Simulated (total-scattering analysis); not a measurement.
# Picking out the neighbours of Cu in liquid Cu₅₆Zr₄₄

Liquid Cu₅₆Zr₄₄ at 1920 K, in a periodic box of 2400 atoms; classical molecular dynamics, Finnis-Sinclair Cu-Zr potential (Mendelev, file CuZr_mm.eam.fs of the LAMMPS distribution). The density is 6.80 g/cm³. All curves are averages over 8.0 ps. How it was made: 2400 atoms placed at random at 6.83 g/cm³, melted at 2870 K for 8 ps, cooled at 200 K/ps. Whether it lies above its melting point isn't tested. F(Q) was worked out twice from the same atoms, with all Cu as ⁶⁵Cu and as ⁶³Cu.

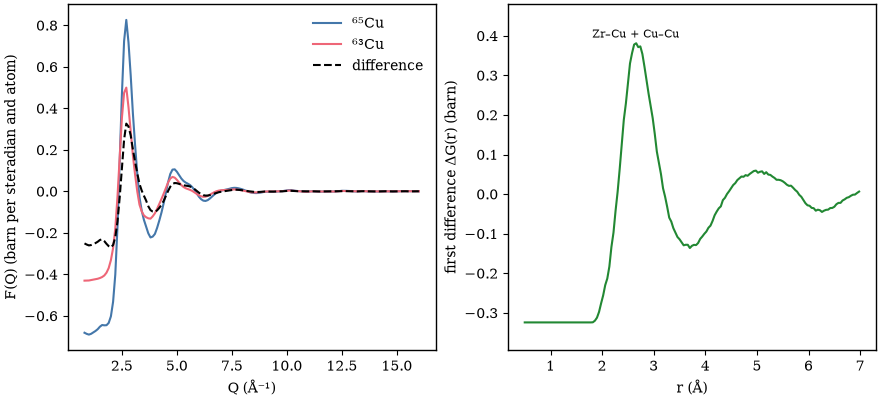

⁶⁵Cu scatters neutrons with a length of 10.20 fm, ⁶³Cu with 6.48 fm. All other atoms scatter as before, so in the difference of the two F(Q) every pair without Cu cancels. What is left weighs Cu–Cu with 59 % and Zr–Cu with 41 %. The right panel shows the same difference by distance, taken straight from the pair functions: a peak at 2.65 Å for Zr–Cu and Cu–Cu.

Unless a measurement is named, the values are calculated.

The run (LAMMPS, dynamics of 13973 steps in all, Zr133Cu167, 2400 atoms) took 1.9 min on 1 thread of Intel Xeon Platinum 8488C (Sapphire Rapids), shared host.
